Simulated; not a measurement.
# Counting the atoms in a cell of AlN

AlN in the cubic space group Pm3̄m, a = 2.570 Å. This is the relaxed structure, by LDA.

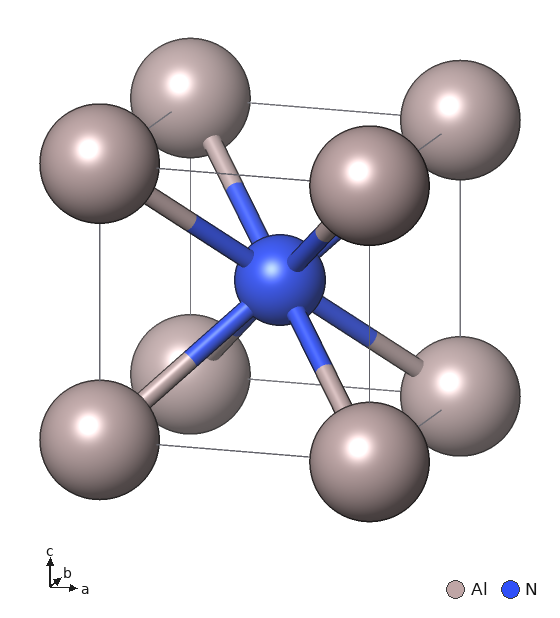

An atom on a face belongs half to this cell, one on an edge a quarter and one at a corner an eighth, since the neighbouring cells share it. That gives:

| element | place | drawn | share of each | atoms |
| --- | --- | --- | --- | --- |
| Al | at a corner | 8 | 1/8 | 1 |
| N | inside | 1 | 1 | 1 |

So the cell holds 1 Al and 1 N, which is one formula unit of AlN.

Its volume is 16.97 Å³ and the atoms in it weigh 40.99 u, so the density is 40.99 × 1.6605 / 16.97 = 4.01 g/cm³.

The structure was constructed for the calculation and doesn't come from an experiment.

Measured cost: 1.5 s on 4 threads of Arm Neoverse V1, shared host (cell relaxation, LDA, AlN, 2 atoms, k-mesh 16×16×16, cutoff 420 eV).
